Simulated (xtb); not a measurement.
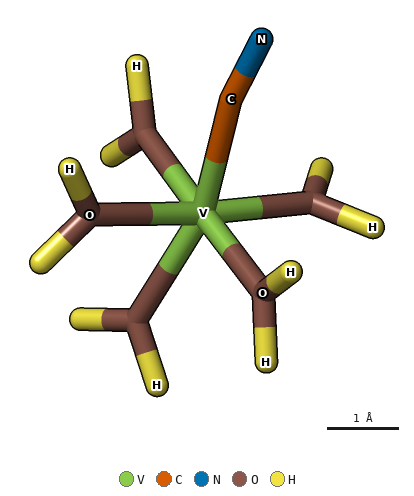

The structure (stick view, seen at a tilt). Sticks mark near contacts.

**Single-point calculation, with input and output: CH$_{10}$NO$_{5}$V (charge +3)**

System: CH$_{10}$NO$_{5}$V, charge +3, multiplicity 2.
Method: GFN1-xTB (xtb 6.7.1).

The geometry comes from this level: GFN2-xTB.

### Input (input.xyz)
```
18

V     -0.10731     0.01885     0.08103
C      0.03823    -0.09305     2.05878
N     -0.06780    -0.04280     3.19062
O      0.31132    -0.01247    -1.88981
H      0.74404    -0.70353    -2.41969
H      0.05108     0.68825    -2.51267
O      1.78633     0.18348     0.17712
H      2.35897     0.14816     0.97076
H      2.38893     0.32896    -0.58420
O     -1.88179    -0.14894     0.15797
H     -2.55152     0.56316     0.27301
H     -2.40137    -0.98358     0.10193
O     -0.30321     1.91090     0.13786
H     -0.26454     2.45464     0.95126
H     -0.34340     2.53878    -0.61379
O      0.02117    -1.89972    -0.00601
H      0.14706    -2.51202     0.74709
H      0.07381    -2.43909    -0.82127
```

### File .CHRG
```
3
```

### File .UHF
```
1
```

### File xtb.inp
```
$scc
   guess=gasteiger
$end
```

Machine: 1 thread of Intel Xeon @ 2.70GHz, 189 GiB of memory available, shared host.

Command:
```bash
xtb input.xyz --sp -I xtb.inp --gfn1 | tee out.txt
```

### Output
```
* xtb version 6.7.1
   ID    Z sym.   atoms
    1   23 V      1
    2    6 C      2
    3    7 N      3
    4    8 O      4, 7, 10, 13, 16
    5    1 H      5, 6, 8, 9, 11, 12, 14, 15, 17, 18

           -------------------------------------------------
          |                Calculation Setup                |
           -------------------------------------------------

          program call               : xtb input.xyz --sp -I xtb.inp --gfn1
          coordinate file            : input.xyz
          omp threads                :                     1

########################################################################
[WARNING] Please study the warnings concerning your input carefully
-1- prog_main_parseArguments: The use of '--gfn1' is discouraged, please use '--gfn 1' next time
########################################################################

using D3 CN
 sum q :  0.3000000D+01
 point charge moment (au)
     X       Y       Z
   0.0797  -0.0324   0.4299  total (Debye):    1.114

           -------------------------------------------------
          |                 G F N 1 - x T B                 |
           -------------------------------------------------

      * Hamiltonian:
        H0-scaling (s, p, d)           1.850000    2.250000    2.000000
        zeta-weighting                 0.000000
      * Dispersion:
        s8                             2.400000
        a1                             0.630000
        a2                             5.000000
        s9                             0.000000
      * Repulsion:
        kExp                           1.500000
        rExp                           1.000000
      * Coulomb:
        alpha                          2.000000
        third order                    atomic
        anisotropic                    false
      * Halogen bond correction:
        rad-scale                      1.300000
        damping                        0.440000

          ...................................................
          :                      SETUP                      :
          :.................................................:
          :  # basis functions                  58          :
          :  # atomic orbitals                  57          :
          :  # shells                           37          :
          :  # electrons                        51          :
          :  # halogen bonds                     0          :
          :  max. iterations                   250          :
          :  Hamiltonian                  GFN1-xTB          :
          :  restarted?                      false          :
          :  GBSA solvation                  false          :
          :  PC potential                    false          :
          :  electronic temp.          300.0000000     K    :
          :  accuracy                    1.0000000          :
          :  -> integral cutoff          0.2500000E+02      :
          :  -> integral neglect         0.1000000E-07      :
          :  -> SCF convergence          0.1000000E-05 Eh   :
          :  -> wf. convergence          0.2000000E-04 e    :
          :  Broyden damping             0.4000000          :
          :  net charge                          3          :
          :  unpaired electrons                  1          :
          ...................................................

 iter      E             dE          RMSdq      gap      omega  full diag
   1    -26.9062958 -0.269063E+02  0.187E+01    0.50       0.0  T
   2    -14.4237185  0.124826E+02  0.191E+01    1.18       1.0  T
   3    -25.9303503 -0.115066E+02  0.119E+01    0.05       1.0  T
   4    -30.1599886 -0.422964E+01  0.938E+00    0.09       1.0  T
   5    -33.8452758 -0.368529E+01  0.300E+00    0.49       1.0  T
   6    -33.8233377  0.219381E-01  0.192E+00    0.46       1.0  T
   7    -32.1667766  0.165656E+01  0.736E+00    0.01       1.0  T
   8    -33.8849248 -0.171815E+01  0.962E-01    0.51       1.0  T
   9    -33.7038488  0.181076E+00  0.267E+00    0.34       1.0  T
  10    -33.9296273 -0.225779E+00  0.598E-01    0.48       1.0  T
  11    -33.9016035  0.280238E-01  0.942E-01    0.47       1.0  T
  12    -33.9246638 -0.230602E-01  0.576E-01    0.48       1.0  T
  13    -33.9296195 -0.495572E-02  0.456E-01    0.48       1.0  T
  14    -33.9320616 -0.244212E-02  0.382E-01    0.49       1.0  T
  15    -33.9345839 -0.252233E-02  0.255E-01    0.48       1.0  T
  16    -33.9362521 -0.166818E-02  0.138E-01    0.48       1.0  T
  17    -33.9367907 -0.538598E-03  0.617E-02    0.48       1.0  T
  18    -33.9369185 -0.127793E-03  0.193E-02    0.48       1.2  T
  19    -33.9369317 -0.131776E-04  0.433E-03    0.48       5.4  T
  20    -33.9369320 -0.350688E-06  0.377E-03    0.48       6.3  T
  21    -33.9369325 -0.483172E-06  0.137E-03    0.48      17.2  T
  22    -33.9369326 -0.812056E-07  0.554E-05    0.48     425.7  T
  23    -33.9369326  0.846754E-10  0.901E-05    0.48     261.6  T

   *** convergence criteria satisfied after 23 iterations ***

         #    Occupation            Energy/Eh            Energy/eV
      -------------------------------------------------------------
         1        2.0000           -1.3827009             -37.6252
       ...           ...                  ...                  ...
        20        2.0000           -1.0706682             -29.1344
        21        2.0000           -1.0682596             -29.0688
        22        2.0000           -1.0393913             -28.2833
        23        2.0000           -0.9848300             -26.7986
        24        2.0000           -0.9833415             -26.7581
        25        2.0000           -0.9579613             -26.0675
        26        0.9999           -0.9346775             -25.4339 (HOMO)
        27        0.0001           -0.9169316             -24.9510 (LUMO)
        28        0.0000           -0.9164780             -24.9386
        29                         -0.8177929             -22.2533
        30                         -0.7906034             -21.5134
        31                         -0.7297858             -19.8585
       ...                                ...                  ...
        57                          0.6944233              18.8962
      -------------------------------------------------------------
                  HL-Gap            0.0177458 Eh            0.4829 eV
             Fermi-level           -0.9361766 Eh          -25.4747 eV

 SCC (total)                   0 d,  0 h,  0 min,  0.030 sec
 SCC setup                      ...        0 min,  0.000 sec (  0.426%)
 Dispersion                     ...        0 min,  0.000 sec (  0.287%)
 classical contributions        ...        0 min,  0.000 sec (  0.096%)
 integral evaluation            ...        0 min,  0.006 sec ( 20.159%)
 iterations                     ...        0 min,  0.012 sec ( 41.220%)
 molecular gradient             ...        0 min,  0.011 sec ( 36.793%)
 printout                       ...        0 min,  0.000 sec (  0.903%)

         :::::::::::::::::::::::::::::::::::::::::::::::::::::
         ::                     SUMMARY                     ::
         :::::::::::::::::::::::::::::::::::::::::::::::::::::
         :: total energy             -33.670373156356 Eh    ::
         :: gradient norm              0.056413224744 Eh/a0 ::
         :: HOMO-LUMO gap              0.482888952832 eV    ::
         ::.................................................::
         :: SCC energy               -33.936932591361 Eh    ::
         :: -> electrostatic           0.930264835822 Eh    ::
         :: repulsion energy           0.274459508979 Eh    ::
         :: dispersion energy         -0.007900073975 Eh    ::
         :: halogen bond corr.         0.000000000000 Eh    ::
         :: add. restraining           0.000000000000 Eh    ::
         :: total charge               2.999999999993 e     ::
         :::::::::::::::::::::::::::::::::::::::::::::::::::::

           -------------------------------------------------
          |                Property Printout                |
           -------------------------------------------------

    * Orbital Energies and Occupations

         #    Occupation            Energy/Eh            Energy/eV
      -------------------------------------------------------------
         1        2.0000           -1.3827009             -37.6252
       ...           ...                  ...                  ...
        14        2.0000           -1.1312611             -30.7832
        15        2.0000           -1.1211319             -30.5076
        16        2.0000           -1.1165419             -30.3827
        17        2.0000           -1.1015048             -29.9735
        18        2.0000           -1.0906904             -29.6792
        19        2.0000           -1.0806823             -29.4069
        20        2.0000           -1.0706682             -29.1344
        21        2.0000           -1.0682596             -29.0688
        22        2.0000           -1.0393913             -28.2833
        23        2.0000           -0.9848300             -26.7986
        24        2.0000           -0.9833415             -26.7581
        25        2.0000           -0.9579613             -26.0675
        26        0.9999           -0.9346775             -25.4339 (HOMO)
        27        0.0001           -0.9169316             -24.9510 (LUMO)
        28        0.0000           -0.9164780             -24.9386
        29                         -0.8177929             -22.2533
        30                         -0.7906034             -21.5134
        31                         -0.7297858             -19.8585
        32                         -0.7085255             -19.2800
        33                         -0.7015225             -19.0894
        34                         -0.6586002             -17.9214
        35                         -0.6553387             -17.8327
        36                         -0.6425353             -17.4843
        37                         -0.6344504             -17.2643
       ...                                ...                  ...
        57                          0.6944233              18.8962
      -------------------------------------------------------------
                  HL-Gap            0.0177458 Eh            0.4829 eV
             Fermi-level           -0.9361766 Eh          -25.4747 eV

  Mulliken/CM5 charges         n(s)   n(p)   n(d)
     1V     0.75238  1.45646   1.022  1.080  2.146
     2C     0.15173  0.20153   1.083  2.766  0.000
     3N     0.03619 -0.09960   1.626  3.338  0.000
     4O    -0.57058 -0.99754   1.642  4.929  0.000
     5H     0.47020  0.63615   0.530  0.000  0.000
     6H     0.47529  0.64016   0.525  0.000  0.000
     7O    -0.56135 -1.00864   1.660  4.901  0.000
     8H     0.48569  0.64894   0.514  0.000  0.000
     9H     0.48047  0.64474   0.520  0.000  0.000
    10O    -0.53834 -1.02386   1.664  4.874  0.000
    11H     0.49904  0.66090   0.501  0.000  0.000
    12H     0.49891  0.66087   0.501  0.000  0.000
    13O    -0.56024 -1.00899   1.655  4.905  0.000
    14H     0.48976  0.65270   0.510  0.000  0.000
    15H     0.48615  0.64837   0.514  0.000  0.000
    16O    -0.56357 -1.00738   1.658  4.906  0.000
    17H     0.48821  0.65118   0.512  0.000  0.000
    18H     0.48008  0.64402   0.520  0.000  0.000

Wiberg/Mayer (AO) data.
largest (>0.10) Wiberg bond orders for each atom

 ---------------------------------------------------------------------------
     #   Z sym  total        # sym  WBO       # sym  WBO       # sym  WBO
 ---------------------------------------------------------------------------
     1  23 V    4.406 --     2 C    0.945    10 O    0.694    13 O    0.616
                             7 O    0.605    16 O    0.600     4 O    0.543
                             3 N    0.277
     2   6 C    3.951 --     3 N    2.875     1 V    0.945
     3   7 N    3.188 --     2 C    2.875     1 V    0.277
     4   8 O    2.156 --     5 H    0.760     6 H    0.756     1 V    0.543
     5   1 H    0.771 --     4 O    0.760
     6   1 H    0.767 --     4 O    0.756
     7   8 O    2.183 --     9 H    0.740     8 H    0.740     1 V    0.605
     8   1 H    0.761 --     7 O    0.740
     9   1 H    0.765 --     7 O    0.740
    10   8 O    2.245 --    12 H    0.724    11 H    0.724     1 V    0.694
    11   1 H    0.747 --    10 O    0.724
    12   1 H    0.747 --    10 O    0.724
    13   8 O    2.185 --    15 H    0.736    14 H    0.733     1 V    0.616
    14   1 H    0.756 --    13 O    0.733
    15   1 H    0.757 --    13 O    0.736
    16   8 O    2.176 --    18 H    0.742    17 H    0.735     1 V    0.600
    17   1 H    0.757 --    16 O    0.735
    18   1 H    0.763 --    16 O    0.742
 ---------------------------------------------------------------------------

Topologies differ in total number of bonds
Writing topology from bond orders to xtbtopo.mol

 dipole moment from electron density (au)
     X       Y       Z
  -0.3161   0.1282  -2.4445  total (Debye):    6.274

           -------------------------------------------------
          | TOTAL ENERGY              -33.670373156356 Eh   |
          | GRADIENT NORM               0.056413224744 Eh/α |
          | HOMO-LUMO GAP               0.482888952832 eV   |
           -------------------------------------------------

------------------------------------------------------------------------
------------------------------------------------------------------------
 total:
 *  cpu-time:     0 d,  0 h,  0 min,  0.041 sec
 * ratio c/w:     0.999 speedup
 SCF:
 *  cpu-time:     0 d,  0 h,  0 min,  0.030 sec
 * ratio c/w:     0.998 speedup
```

### Standard error
```
normal termination of xtb
```

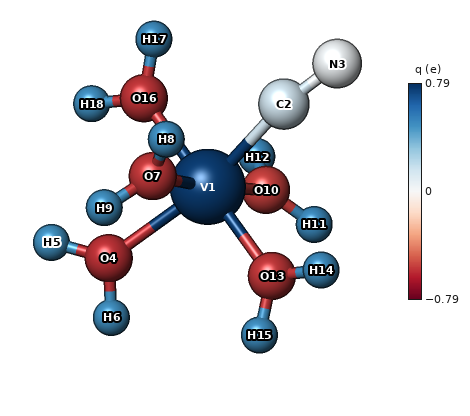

Mulliken charges, as the colour of each atom (ball-and-stick view, seen at a tilt; atoms are numbered from 1 in the order of the input). By element: V +0.75, C +0.15, N +0.04, O −0.57 to −0.54 and H +0.47 to +0.50 e.

### Key numbers

```json
{"quantity": "outcome", "value": "converged"}
{"quantity": "electrons treated", "value": "51"}
{"quantity": "total energy", "value": "−33.670373 hartree"}
{"quantity": "dispersion energy", "value": "−0.007900 hartree"}
{"quantity": "basis functions", "value": "58"}
{"quantity": "peak memory", "value": "0.071 GiB"}
```

### Remarks

Settings chosen away from the usual ones: method = gfn1-xtb; task = energy; x = {"guess": "gasteiger"}. The record of the run, not the program, notes: no spin polarisation: high-spin states lie too high.
